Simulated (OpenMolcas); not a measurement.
## Single-point calculation, with input and output: B2

B2, multiplicity 3, computed with CASPT2/pcseg-0 (OpenMolcas 26.06).

The geometry comes from this level: GFN2-xTB.

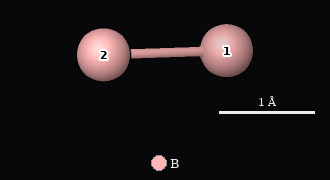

Figure 1. The structure as given in the input (ball-and-stick view, seen at a tilt; atoms are numbered from 1 in the order of the input).

## Input file
```
&GATEWAY
 BASLIB
 $CurrDir
 COORD
 coord.xyz
 BASIS
 pcseg-0
 GROUP
 NoSym

&SEWARD

&RASSCF
 FILEORB
 $CurrDir/step2.RasOrb
 SPIN
 3
 NACTEL
 6 0 0
 INACTIVE
 2
 RAS2
 8
 ORBLISTING
 Nothing

&CASPT2
 IPEA
 0
 IMAGINARY
 0.1
 FROZEN
 2
```

## File coord.xyz
```
2

B      0.000000     0.000000     0.000000
B      0.000000     0.000000     1.405120
```

Launch command:
```bash
export MOLCAS_MEM=1860
pymolcas step4.input > step4.log
```

## What the program printed
```
--- Start Module: gateway ---

                                              &GATEWAY

                       available to each process: 1.9 GB of memory, 1 thread

 Basis Set     1 Label: B.PCSEG-0
 Basis set is read from library:.
 basistype.tbl is not found

++    Symmetry information:
      ---------------------

                    Character Table for C1

                             E
                    a        1  x, y, xy, Rz, z, xz, Ry, yz, Rx, I
--

++    Basis set information:
      ----------------------

      Basis set label: B.PCSEG-0.........

      Electronic valence basis set:
      ------------------
      Associated Effective Charge   5.000000 au
      Associated Actual Charge      5.000000 au
      Nuclear Model: Point charge

      Shell  nPrim  nBasis  Cartesian Spherical Contaminant
         s       6       3        X
         p       3       2        X
--

++    Molecular structure info:
      -------------------------

                    ************************************************
                    **** Cartesian Coordinates / bohr, angstrom ****
                    ************************************************

     Center  Label                x              y              z                     x              y              z
        1      B1               0.000000       0.000000       0.000000              0.000000       0.000000       0.000000
        2      B2               0.000000       0.000000       2.655292              0.000000       0.000000       1.405120
--

            Nuclear Potential Energy              9.41516046 au

--- Stop Module: gateway /rc=_RC_ALL_IS_WELL_ ---

--- Start Module: seward ---

                                              &SEWARD

                       available to each process: 1.9 GB of memory, 1 thread

               SEWARD will generate:
                  Multipole Moment integrals up to order  2
                  Kinetic Energy integrals
                  Nuclear Attraction integrals (point charge)
                  One-Electron Hamiltonian integrals
                  Velocity integrals
                  Orbital angular momentum around (  0.0000   0.0000   1.3276 )
                  Velocity quadrupole around (  0.0000   0.0000   1.3276 )
                  Two-Electron Repulsion integrals

                   Integrals are discarded if absolute value <: 1.00E-14
                   Integral cutoff threshold is set to       <: 1.00E-16

            Nuclear Potential Energy              9.41516046 au

      Basis set specifications :
      Symmetry species         a
      Basis functions           18

--- Stop Module: seward /rc=_RC_ALL_IS_WELL_ ---

--- Start Module: rasscf ---

                                              &RASSCF

                       available to each process: 1.9 GB of memory, 1 thread

      Header of the ONEINT file:
      --------------------------

      OrdInt status: non-squared

      Cartesian coordinates in angstrom:
      -----------------------------------------------------
      No.  Label        X            Y            Z
      -----------------------------------------------------
       1   B1         0.00000000   0.00000000   0.00000000
       2   B2         0.00000000   0.00000000   1.40512000
      -----------------------------------------------------
      Nuclear repulsion energy =    9.41516046

++    Wave function specifications:
      -----------------------------

      Number of closed shell electrons           4
      Number of electrons in active shells       6
      Max number of holes in RAS1 space          0
      Max nr of electrons in RAS3 space          0
      Number of inactive orbitals                2
      Number of active orbitals                  8
      Number of secondary orbitals               8
      Spin quantum number                      1.0
      State symmetry                             1
--

++    Orbital specifications:
      -----------------------

      Symmetry species                           1
                                                 a
      Frozen orbitals                            0
      Inactive orbitals                          2
      Active orbitals                            8
      RAS1 orbitals                              0
      RAS2 orbitals                              8
      RAS3 orbitals                              0
      Secondary orbitals                         8
      Deleted orbitals                           0
      Number of basis functions                 18
--

++    CI expansion specifications:
      ----------------------------

      Number of CSFs                          1512
      Number of determinants                  1960
      Number of root(s) required                 1
      Root chosen for geometry opt.              1
      CI root used                               1

      highest root included in the CI            1
      max. size of the explicit Hamiltonian    200
--

++    Optimization specifications:
      ----------------------------

      RASSCF algorithm: Conventional
      Maximum number of macro iterations       200
      Maximum number of SX iterations          100
      Threshold for RASSCF energy            1.000E-08
      Threshold for max MO rotation          1.000E-01
      Threshold for max BLB element          1.000E-04
      Level shift parameter                  5.000E-01
      Make Quasi-Newton update
--

      The MO-coefficients are taken from the file:
      step2.RasOrb
      Title: RASSCF average (pseudo-natural) orbitals

      Total molecular charge    0.00

      ************************************************************************************************************************
      *                                            Wave function control section                                             *
      ************************************************************************************************************************

                                         RASSCF iterations: Energy and convergence statistics
                                         ----------------------------------------------------

          iter iter root      energy       change     param      element    value   shift minimum  type update hh:mm:ss
 Nr of preliminary CI iterations:   4
        1   1    4    1   -49.04220636    0.00E+00   1.50E-03    7  12 1 -1.48E-04*  0.00   0.00    SX    NO    0:00:00
        2   1    4    1   -49.04220649   -1.31E-07* -4.32E-04    4  13 1 -2.18E-05   0.00   0.00    SX    NO    0:00:00
        3   1    3    1   -49.04220649   -3.29E-09  -7.63E-05    7  12 1 -4.64E-06   0.00   0.00    SX    NO    0:00:00
        4   6    4    1   -49.04221011   -3.62E-06*  1.23E-03    4  18 1  1.22E-04*  0.00   0.00    SX    NO    0:00:00
        5   3    4    1   -49.04221022   -1.04E-07*  7.68E-04    2  18 1  3.58E-05   0.00   1.29    QN   YES    0:00:00
        6   3    3    1   -49.04221023   -8.77E-09  -1.36E-04    4  18 1 -5.18E-06   0.00   1.05    QN   YES    0:00:00
      Convergence after  6 iterations
        7   1    3    1   -49.04221023   -1.99E-10  -1.36E-04    2  18 1  1.60E-06   0.00   1.05    QN   YES    0:00:00

      ************************************************************************************************************************
                                                      Wave function printout:
                       occupation of active orbitals, and spin coupling of open shells (u,d: Spin up or down)
      ************************************************************************************************************************

      Note: transformation to natural orbitals
      has been made, which may change the order of the CSFs.

      printout of CI-coefficients larger than  0.05 for root  1
      energy=     -49.042210
      conf/sym  11111111     Coeff  Weight
             1  22uu0000  -0.86675 0.75125
            37  ud2u00u0  -0.06814 0.00464
            68  udu20u00  -0.06814 0.00464
            89  22000uu0  -0.07565 0.00572
           224  2uu0du00  -0.08033 0.00645
           225  2uu0ud00  -0.11331 0.01284
           275  2u0ud0u0   0.08033 0.00645
           277  2u0uu0d0   0.11331 0.01284
           303  20uu2000   0.40728 0.16588
           306  20uu0200   0.05630 0.00317
           311  20uu0020   0.05630 0.00317
           943  20002uu0   0.07088 0.00502

      Natural orbitals and occupation numbers for root  1
      sym 1:   1.973625   1.584217   0.971193   0.971193   0.398723   0.047676   0.047676   0.005696

      ************************************************************************************************************************
      *                                                    Final results                                                     *
      ************************************************************************************************************************

++    Final optimization conditions:
      ------------------------------

      Average CI energy                             -49.04221023
      RASSCF energy for state  1                    -49.04221023
      Super-CI energy                                -0.00000000
      RASSCF energy change                            0.00000000
      Max change in MO coefficients              -1.076E-04
      Max non-diagonal density matrix element    -1.355E-04
      Maximum BLB matrix element                  1.604E-06
      (orbital pair   2,  18 in symmetry   1)
      Norm of electronic gradient            3.069E-06
--

      Final state energy(ies):
      ------------------------

::    RASSCF root number  1 Total energy:    -49.04221023
      Von Neumann Entropy (Root   1) =  2.04229

      Mulliken population analysis for root number:  1
      -----------------------------------------------

++    Molecular charges:
      ------------------

      Mulliken charges per centre
      ---------------------------

                B1      B2
      Total    5.0000  5.0000

      N-E     -0.0000  0.0000

      Total electronic charge=   10.000000

      Total            charge=   -0.000000
--

      Expectation values of various properties for root number:  1
      -----------------------------------------------------------

++    Molecular properties:
      ---------------------

      Charge (e):
                      =   -0.0000
      Dipole Moment (debye):
      Origin of the operator (angstrom)=    0.0000    0.0000    0.7026
                   X= -1.2858E-13               Y= -3.7163E-15               Z=  3.3886E-10           Total=  3.3886E-10
      Quadrupole Moment (debye*angstrom):
      Origin of the operator (angstrom)=    0.0000    0.0000    0.7026
                  XX= -1.3120E+01              XY=  2.2862E-20              XZ= -5.3168E-14              YY= -1.3120E+01
                  YZ= -2.1288E-13              ZZ= -1.3810E+01
      In traceless form (debye*angstrom)
                  XX=  3.4487E-01              XY=  3.4293E-20              XZ= -7.9752E-14              YY=  3.4487E-01
                  YZ= -3.1932E-13              ZZ= -6.8974E-01
--

      Mulliken spin population analysis for root number:  1
      ---------------------------------------------------

++    Molecular charges:
      ------------------

      Mulliken spin population per centre
      ---------------------------

                B1      B2
      Total    1.0000  1.0000

      Total electronic spin=    2.000000
--

      Average orbitals are written to the RASORB file
      Natural orbitals for root   1 are written to the RASORB.1 file
      Spin density orbitals for root   1 are written to the SPDORB.1 file

--- Stop Module: rasscf /rc=_RC_ALL_IS_WELL_ ---

--- Start Module: caspt2 ---

                                              &CASPT2

                       available to each process: 1.9 GB of memory, 1 thread

 ###############################################################################
 ###    WARNING: User changed nr of frozen orbitals.                         ###
 ###############################################################################

++    Wave function specifications:
      -----------------------------

      Number of closed shell electrons           0
      Number of electrons in active shells       6
      Max number of holes in RAS1 space          0
      Max number of electrons in RAS3 space      0
      Number of inactive orbitals                0
      Number of active orbitals                  8
      Number of secondary orbitals               8
      Spin quantum number                      1.0
      State symmetry                             1
      Number of CSFs                          1512
      Number of CASSCF root(s) available         1
      CASPT2 state passed to geometry opt.       1
      A file JOBMIX will be created
      This is a CASSCF or RASSCF reference function
--

++    Orbital specifications:
      -----------------------

      Symmetry species                           1
                                                 a
      Frozen orbitals                            2
      Inactive orbitals                          0
      Active orbitals                            8
      Secondary orbitals                         8
      Deleted orbitals                           0
      Number of basis functions                 18
--

++    CASPT2 specifications:
      ----------------------

      Type of calculation                        SS-CASPT2
      Fock operator                              state-specific
      IPEA shift                                 0.00
      Real shift                                 0.00
      Imaginary shift                            0.10
      The input orbitals will be transformed to quasi-canonical
--

--------------------------------------------------------------------------------
 Estimated memory requirements:
  POLY3 :                   422270
  RHS:                      390032
  SIGMA :                   266384
  PRPCTL:                        0
 Available workspace:    232475986

++ CASPT2 computation for group   1

********************************************************************************
 Multi-State initialization phase begins for group   1
--------------------------------------------------------------------------------
********************************************************************************
 Compute H0 matrices for state    1
--------------------------------------------------------------------------------
--------------------------------------------------------------------------------
 H0 matrices have been computed.

********************************************************************************
  CASPT2 EQUATION SOLUTION
--------------------------------------------------------------------------------

  Total nr of CASPT2 parameters:
   Before reduction:        6176
   After  reduction:        6112

 Variance of |WF0>:       0.0606201850

 The contributions to the second order correlation energy in atomic units.
-----------------------------------------------------------------------------------------------------------------------------
  IT.      VJTU        VJTI        ATVX        AIVX        VJAI        BVAT        BJAT        BJAI        TOTAL       RNORM
-----------------------------------------------------------------------------------------------------------------------------
   1     0.000000    0.000000   -0.019447    0.000000    0.000000   -0.011807    0.000000    0.000000   -0.031254    0.001829
   2     0.000000    0.000000   -0.019569    0.000000    0.000000   -0.011857    0.000000    0.000000   -0.031426    0.000160
   3     0.000000    0.000000   -0.019573    0.000000    0.000000   -0.011859    0.000000    0.000000   -0.031432    0.000015
   4     0.000000    0.000000   -0.019573    0.000000    0.000000   -0.011859    0.000000    0.000000   -0.031431    0.000001
-----------------------------------------------------------------------------------------------------------------------------

  FINAL CASPT2 RESULT:

      Reference energy:         -49.0422102255
      E2 (Non-variational):      -0.0314313259
      Shift correction:          -0.0001382205
      E2 (Variational):          -0.0315695464
      Total energy:             -49.0737797719
      Residual norm:              0.0000001168
      Reference weight:           0.98143

      Contributions to the CASPT2 correlation energy
      Active & Virtual Only:         -0.0314313259
      One Inactive Excited:           0.0000000000
      Two Inactive Excited:           0.0000000000

++ Denominators, etc.
--------------------------------------------------------------------------------------------------------------
 Report on small energy denominators, large coefficients, and large energy contributions.
CASE  SYMM ACTIVE-MIX  NON-ACTIVE INDICES          DENOMINATOR     RHS VALUE       COEFFICIENT     CONTRIBUTION
ATVX     1  Mu1.0069  Se1.011                       1.14133023      0.03489272     -0.02963953     -0.00103420
ATVX     1  Mu1.0027  Se1.012                       1.04509878     -0.02917613      0.02582443     -0.00075346
ATVX     1  Mu1.0004  Se1.013                       0.66498256     -0.02554924      0.03706495     -0.00094698
ATVX     1  Mu1.0124  Se1.013                       1.52625184      0.05502280     -0.03456732     -0.00190199
ATVX     1  Mu1.0124  Se1.018                       2.16408361      0.06843936     -0.03037185     -0.00207863
--

   (Skipping property calculation,
    use PROP keyword to activate)
--

  Total CASPT2 energies:
::    CASPT2 Root  1     Total energy:    -49.07377977

  A NEW JOBIPH FILE NAMED 'JOBMIX' IS PREPARED.
********************************************************************************
--- Stop Module: caspt2 /rc=_RC_ALL_IS_WELL_ ---

.##################.
.# Happy landing! #.
.##################.

    Timing: Wall=1.95 User=1.61 System=0.33
```

## Results in brief

```csv
quantity,value
outcome,converged
total energy,−49.073780 hartree
CASSCF energy,−49.042210 hartree
basis functions,18
hardware,"1 thread of Arm Neoverse V2, 112 GiB of memory available, shared host"
wall time,2.1 s
peak memory,0.36 GiB
```
